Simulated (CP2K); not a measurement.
# Formate: bond lengths and angles

Formate (CHO₂, charge −1), its geometry optimised with PBE in CP2K. Hydrogen atoms carry no label.

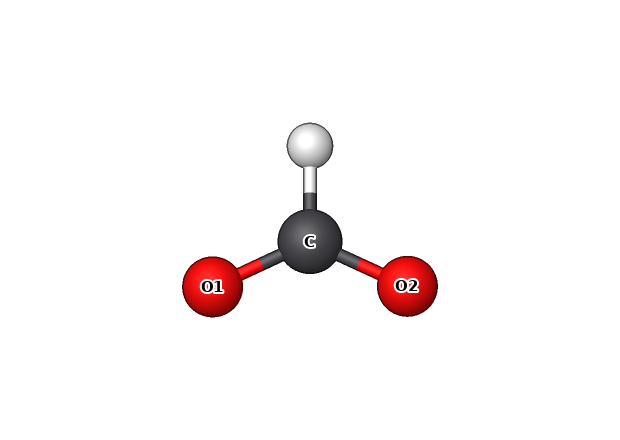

| bond | length (Å) |
| --- | --- |
| O1–C | 1.266 |
| C–O2 | 1.267 |

| angle | degrees |
| --- | --- |
| O1–C–O2 | 129.6 |

Measured cost: 48 s on 2 threads of Arm Neoverse V2, shared host (CP2K, relaxation, PBE, CHO2, 4 atoms, charge -1, basis TZV2P-MOLOPT).
